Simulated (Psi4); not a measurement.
# C2H5O− (ethanolate): SVWN5/def2-SVPD

What is the vertical ionisation energy of C2H5O− (ethanolate) at SVWN5/def2-SVPD? 

The results are computed with Psi4 1.11.

## 1. The system as given

C2H5O− has 8 atoms, charge -1, and is taken as a singlet. SMILES: `CC[O-]`. The coordinates come from a PBE0-D4/def2-TZVPD relaxation.

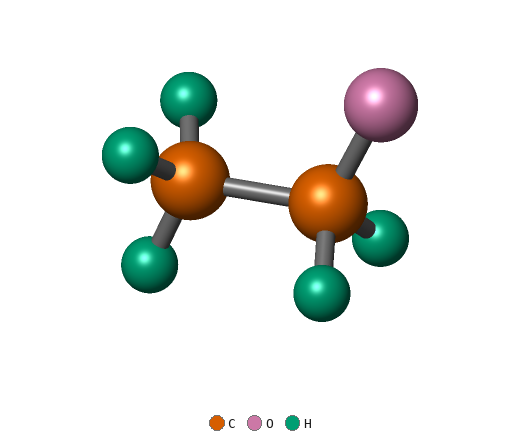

Viewed from a chosen angle; carbon orange, oxygen pink, hydrogen teal.

## 2. A single-point energy at SVWN5/def2-SVPD

job.in

```
memory 1600 MB

molecule m {
  -1 1
  C     -0.440680     0.576090    -0.258010
  C      0.455590    -0.573780     0.261950
  O      1.696460    -0.210870     0.553250
  H     -1.463760     0.234370    -0.488810
  H      0.003400     1.006710    -1.163790
  H     -0.492690     1.370710     0.496300
  H      0.369470    -1.383990    -0.532330
  H     -0.127780    -1.019260     1.131420
  units angstrom
  symmetry c1
  no_reorient
  no_com
}

set basis def2-SVPD
set reference rks
set puream true
set e_convergence 1e-09
set d_convergence 1e-08
set scf_type pk
set dft_radial_points 99
set dft_spherical_points 590

E, wfn = energy("scf", dft_functional={"name": "SVWN5", "x_functionals": {"LDA_X": {}}, "c_functionals": {"LDA_C_VWN": {}}}, return_wfn=True)
oeprop(wfn, "MULLIKEN_CHARGES", "LOWDIN_CHARGES", "QUADRUPOLE")
print_variables()
```

Command:

```
$ psi4 job.in job.out -n 1
```

job.out:

```text
[...]
  Running in c1 symmetry.
[...]
  Nuclear repulsion =   74.411617335371673
[...]
  Multiplicity = 1
[...]
  Nalpha       = 13
  Nbeta        = 13
[...]
    Number of basis functions: 103
[...]
   @RKS iter   1:  -152.35782953677213    1.79148e-01   1.09372e-02 DIIS/ADIIS
[...]
   @RKS iter  12:  -153.03832318454968   -1.08002e-11   3.76601e-09 DIIS
[...]
    Orbital Energies [Eh]
    ---------------------
    Doubly Occupied:
       1A    -18.300747     2A     -9.606877     3A     -9.585487
       4A     -0.611250     5A     -0.443894     6A     -0.302599
       7A     -0.200457     8A     -0.181963     9A     -0.134010
      10A     -0.111297    11A     -0.089468    12A      0.052785
      13A      0.058209
[...]
  @RKS Final Energy:  -153.03832318454968
   => Energetics <=
    Nuclear Repulsion Energy =             74.4116173353716732
    One-Electron Energy =                -362.2395035448114982
    Two-Electron Energy =                 154.8908632635629772
    DFT Exchange-Correlation Energy =     -20.1013002386728132
    Empirical Dispersion Energy =           0.0000000000000000
    VV10 Nonlocal Energy =                  0.0000000000000000
    Total Energy =                       -153.0383231845496823
[...]
 Multipole Moments:
 ------------------------------------------------------------------------------------
     Multipole            Electronic (a.u.)      Nuclear  (a.u.)        Total (a.u.)
 ------------------------------------------------------------------------------------
 L = 1.  Multiply by 2.5417464519 to convert [e a0] to [Debye]
 Dipole X            :        -24.8356354           22.5818115           -2.2538240
 Dipole Y            :          3.1034168           -2.7676173            0.3357995
 Dipole Z            :         -8.1028508            7.3556267           -0.7472242
 Magnitude           :                                                    2.3980883
 L = 2.  Multiply by 1.3450342976 to convert [e a0^2] to [Debye ang]
 Quadrupole XX       :       -128.1336618           99.8918361          -28.2418257
 Quadrupole XY       :         27.2944935          -26.2459490            1.0485445
[...]
  Mulliken Charges: (a.u.)
   Center  Symbol    Alpha    Beta     Spin     Total
       1     C     3.01822  3.01822  0.00000 -0.03645
       2     C     3.06357  3.06357  0.00000 -0.12714
       3     O     4.34938  4.34938  0.00000 -0.69876
       4     H     0.48435  0.48435  0.00000  0.03129
       5     H     0.50960  0.50960  0.00000 -0.01920
       6     H     0.50958  0.50958  0.00000 -0.01917
       7     H     0.53265  0.53265  0.00000 -0.06529
       8     H     0.53264  0.53264  0.00000 -0.06529
   Total alpha = 13.00000, Total beta = 13.00000, Total charge = -1.00000
[...]
```

Wall time 14 s (1 thread of Intel Xeon 6975P-C (Granite Rapids), shared host); peak memory 0.61 GiB.

## 3. Doublet neutral C2H5O: energy and forces at USVWN5/def2-SVPD

job.py

```python
import psi4

psi4.set_memory(1600000000)
psi4.set_num_threads(1)
psi4.set_output_file('output.dat', False)

molecule = psi4.geometry("""
0 2
C     -0.83276451     1.08865232    -0.48756824
C      0.86094033    -1.08428706     0.49501376
O      3.20584478    -0.39848655     1.04549098
H     -2.76610551     0.44289511    -0.92371703
H      0.00642507     1.90240619    -2.19924437
H     -0.93104916     2.59026650     0.93787108
H      0.69819711    -2.61536206    -1.00595791
H     -0.24146920    -1.92612225     2.13807393
units au
symmetry c1
""")

options = {'basis': 'def2-SVPD', 'reference': 'uks', 'puream': True, 'e_convergence': 1e-09, 'd_convergence': 1e-08, 'scf_type': 'pk', 'dft_radial_points': 99, 'dft_spherical_points': 590, 'maxiter': 100}
psi4.set_options(options)

E, wfn = psi4.gradient("scf", dft_functional={"name": "SVWN5", "x_functionals": {"LDA_X": {}}, "c_functionals": {"LDA_C_VWN": {}}}, return_wfn=True)
psi4.oeprop(wfn, "MAYER_INDICES", "MULLIKEN_CHARGES", "LOWDIN_CHARGES", title="SCF")
print('gradient / Eh bohr^-1')
print(E.np.round(6))
print(f'energy = {wfn.energy():.10f} Eh')
```

Command:

```
$ python job.py
```

output.dat, cut to the lines that bear on the results:

```text
[...]
  Running in c1 symmetry.
[...]
  Nuclear repulsion =   74.411617366129448
[...]
  Multiplicity = 2
[...]
  Nalpha       = 13
  Nbeta        = 12
[...]
    Number of basis functions: 103
[...]
   @UKS iter   1:  -152.59626288168465   -5.92854e-02   8.07376e-03 DIIS/ADIIS
[...]
   @UKS iter  19:  -152.96237723792487   -5.11591e-13   2.41438e-09 DIIS
[...]
   @S^2 Observed:                7.522570222E-01
[...]
  @UKS Final Energy:  -152.96237723792487
   => Energetics <=
    Nuclear Repulsion Energy =             74.4116173661294482
    One-Electron Energy =                -355.7731522743569030
    Two-Electron Energy =                 148.2265028615029792
    DFT Exchange-Correlation Energy =     -19.8273451912003971
    Empirical Dispersion Energy =           0.0000000000000000
    VV10 Nonlocal Energy =                  0.0000000000000000
    Total Energy =                       -152.9623772379248692
[...]
 Multipole Moments:
 ------------------------------------------------------------------------------------
     Multipole            Electronic (a.u.)      Nuclear  (a.u.)        Total (a.u.)
 ------------------------------------------------------------------------------------
 L = 1.  Multiply by 2.5417464519 to convert [e a0] to [Debye]
 Dipole X            :          3.3548185           -4.2623356           -0.9075172
 Dipole Y            :         -0.7885411            0.5211216           -0.2674195
 Dipole Z            :          1.1755121           -1.3881322           -0.2126201
 Magnitude           :                                                    0.9696947
[...]
  -Total Gradient:
     Atom            X                  Y                   Z
    ------   -----------------  -----------------  -----------------
       1       -0.008794081819     0.012006598169    -0.005268283150
       2        0.019462163331    -0.036632525604     0.013843003772
       3        0.007769578973     0.015761060023    -0.001132260677
       4        0.003604501062     0.002141043145     0.000608163409
       5       -0.002640611714    -0.002834258772     0.006702016710
       6        0.000968337311    -0.005475591098    -0.005371752669
       7       -0.009278467737     0.006860894951    -0.007711245032
       8       -0.011084592519     0.008183815821    -0.001670021529
[...]
  Mulliken Charges: (a.u.)
   Center  Symbol    Alpha    Beta     Spin     Total
       1     C     2.91873  2.92575 -0.00702  0.15552
[...]
```

Standard output:

```text
gradient / Eh bohr^-1
[[-0.008794  0.012007 -0.005268]
 [ 0.019462 -0.036633  0.013843]
 [ 0.00777   0.015761 -0.001132]
 [ 0.003605  0.002141  0.000608]
 [-0.002641 -0.002834  0.006702]
 [ 0.000968 -0.005476 -0.005372]
 [-0.009278  0.006861 -0.007711]
 [-0.011085  0.008184 -0.00167 ]]
energy = -152.9623772379 Eh
```

Run time: 29 s. Hardware: 1 thread of Intel Xeon 6975P-C (Granite Rapids), shared host; peak memory 0.61 GiB.

## 4. What came out

At SVWN5/def2-SVPD:

| quantity | value |
| --- | --- |
| singlet C2H5O−: total energy | -153.03832 Eh |
| singlet C2H5O−: HOMO energy | 1.58 eV |
| singlet C2H5O−: LUMO energy | 4.35 eV |
| singlet C2H5O−: HOMO–LUMO gap (to an unbound level, set by the basis) | 2.77 eV |
| doublet neutral C2H5O: total energy | -152.96238 Eh |
| doublet neutral C2H5O: dipole moment | 2.46 D |
| doublet neutral C2H5O: HOMO energy (highest over α and β) | -5.94 eV |
| doublet neutral C2H5O: LUMO energy (lowest over α and β) | -5.92 eV |
| doublet neutral C2H5O: ⟨S²⟩ | 0.752 |
| doublet neutral C2H5O: largest force on an atom | 2.249 eV/Å |
| vertical detachment energy (to the doublet neutral) | 2.067 eV |

In words: The vertical ionisation energy comes to 2.07 eV (199 kJ/mol). −ε(HOMO) before ionisation, -1.58 eV, is 3.65 eV below this ionisation energy. The HOMO (singlet C2H5O−) lies at positive energy, 1.58 eV, as semi-local functionals often give for anions; only total energies tell whether the electron is bound.
